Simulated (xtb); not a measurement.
CH₃GaOS: polarizability calculation

The run: polarizability calculation of CH₃GaOS, SMILES O=[C](S)[GaH2]. Method and program: PTB (xtb 6.7.1 later snapshot).

The geometry comes from this level: PBE0-D4/def2-TZVP.

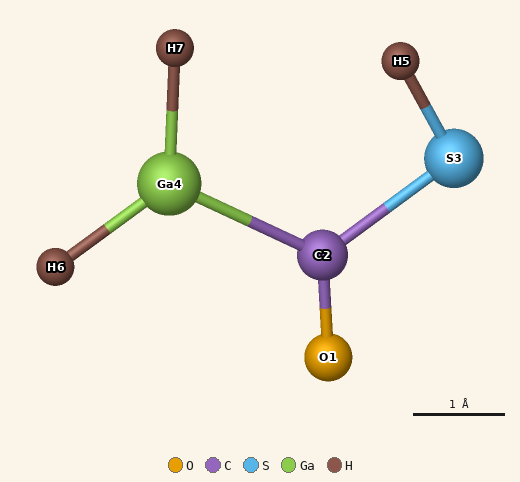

**Figure 1.** The structure as given in the input (ball-and-stick view, seen at a tilt; atoms are numbered from 1 in the order of the input). Sticks mark near contacts.

**Input file (geom.xyz)**
```
7

O     -0.09030    -1.43130     1.55140
C      0.25980    -0.68490     0.68150
S      2.00630    -0.59430     0.23430
Ga    -1.03740     0.50880    -0.33680
H      1.84500     0.33080    -0.72510
H     -2.54860     0.43620     0.04790
H     -0.43480     1.43470    -1.45330
```

Run as:
```bash
xtb geom.xyz --ptb --alpha > run.log
```

**The program's output**
```
* xtb version 6.7.1
   ID    Z sym.   atoms
    1    8 O      1
    2    6 C      2
    3   16 S      3
    4   31 Ga     4
    5    1 H      5-7

           -------------------------------------------------
          |                Calculation Setup                |
           -------------------------------------------------

          program call               : xtb geom.xyz --ptb --alpha
          coordinate file            : geom.xyz
          omp threads                :                     1

           -------------------------------------------------
          |                      P T B                      |
           -------------------------------------------------

                              @@@ @

          ...................................................
          :                      SETUP                      :
          :.................................................:
          :  # atomic orbitals                  67          :
          :  # shells                           29          :
          :  # electrons                        22          :
          :  # open shells                       0          :
          :  max. iterations                     2          :
          :  Hamiltonian                       PTB          :
          :  PC potential                    false          :
          :  electronic temp.          300.0000000     K    :
          :  -> integral cutoff          0.2500000E+02      :
          :  verbosity level                     2          :
          ...................................................

          --- Calculation progress: ---
              1st iteration...
              2nd iteration...
          --- Two-step SCF done. ---

           -------------------------------------------------
          |                Property Printout                |
           -------------------------------------------------

    * Orbital Energies and Occupations

         #    Occupation            Energy/Eh            Energy/eV
      -------------------------------------------------------------
         1        2.0000           -1.2028295             -32.7307
         2        2.0000           -0.8547456             -23.2588
         3        2.0000           -0.6974069             -18.9774
         4        2.0000           -0.6197898             -16.8653
         5        2.0000           -0.5433103             -14.7842
         6        2.0000           -0.5034552             -13.6997
         7        2.0000           -0.4842155             -13.1762
         8        2.0000           -0.4654053             -12.6643
         9        2.0000           -0.3842398             -10.4557
        10        2.0000           -0.3816565             -10.3854
        11        2.0000           -0.3235704              -8.8048 (HOMO)
        12                         -0.0166057              -0.4519 (LUMO)
        13                          0.0850059               2.3131
        14                          0.1248453               3.3972
        15                          0.1691811               4.6037
        16                          0.2102095               5.7201
        17                          0.2478805               6.7452
        18                          0.2781409               7.5686
        19                          0.2936851               7.9916
        20                          0.3565011               9.7009
        21                          0.3683088              10.0222
        22                          0.4891193              13.3096
       ...                                ...                  ...
        67                        191.2532893            5204.2669
      -------------------------------------------------------------
                  HL-Gap            0.3069647 Eh            8.3529 eV
             Fermi-level            0.0000000 Eh            0.0000 eV

    * Atomic partial charges (q)     Shell populations (p)
    ------------------------------------------------------------------------------------
      #  sym   q                     1          2          3          4          5
    ------------------------------------------------------------------------------------
      1  O    -0.17176               1.14251    0.40729    3.38940    1.15356    0.07901
      2  C    -0.21465               0.63644    0.31366    1.95704    0.82885    0.47866
      3  S     0.24926               1.09417    0.40476    3.23274    0.87157    0.14749
      4  Ga    0.28509               0.67376    0.29398    1.13501    0.37465    0.23751
      5  H    -0.04282               0.66815    0.16607    0.20860
      6  H    -0.05052               0.71223    0.28513    0.05316
      7  H    -0.05460               0.71592    0.28661    0.05206
    ------------------------------------------------------------------------------------
      total:   0.00000

Wiberg/Mayer (AO) data.
largest (>0.10) Wiberg bond orders for each atom

 ---------------------------------------------------------------------------
     #   Z sym  total        # sym  WBO       # sym  WBO       # sym  WBO
 ---------------------------------------------------------------------------
     1   8      2.116 --     2      1.856     3      0.124     4      0.101
     2   6      3.899 --     1      1.856     3      1.102     4      0.871
     3  16      2.343 --     2      1.102     5      1.017     1      0.124
     4  31      2.956 --     6      0.950     7      0.937     2      0.871
                             1      0.101
     5   1      1.075 --     3      1.017
     6   1      1.031 --     4      0.950
     7   1      1.034 --     4      0.937
 ---------------------------------------------------------------------------

Topologies differ in total number of bonds
Writing topology from bond orders to xtbtopo.mol

 --------------------------------------
    Molecular dipole moment (a.u.)
    X        Y        Z
 --------------------------------------
    0.0106   0.8168  -0.8754
 --------------------------------------
    Total dipole moment (a.u. / Debye):
    1.1973   3.0433

 --------------------------------------
    Molecular quadrupole tensor: (a.u.)
         X         Y         Z
    X   -0.9361
    Y    0.9526    0.8403
    Z    0.0361    8.4153    0.0958

 --------------------------------------
    Numerical polarizability tensor: (a.u.)
         X         Y         Z
    X   75.0434   -2.9308   -4.9162
    Y   -2.9308   49.4553  -13.8484
    Z   -4.9162  -13.8484   51.4756
 --------------------------------------
    Total isotropic dipole polarizability (a.u. / Å³):
   58.6581   8.6922

------------------------------------------------------------------------
------------------------------------------------------------------------
 total:
 *  cpu-time:     0 d,  0 h,  0 min,  0.018 sec
 * ratio c/w:     1.000 speedup
 SCF:
 *  cpu-time:     0 d,  0 h,  0 min,  0.017 sec
 * ratio c/w:     1.000 speedup
```

**Standard error**
```
normal termination of xtb
```

**Key numbers**

```csv
quantity,value
outcome,converged
electrons treated,22
HOMO,−8.80 eV
LUMO,−0.45 eV
dipole moment,3.04 D
hardware,"1 thread of Arm Neoverse V2, 24 GiB of memory available, shared host"
peak memory,0.072 GiB
```
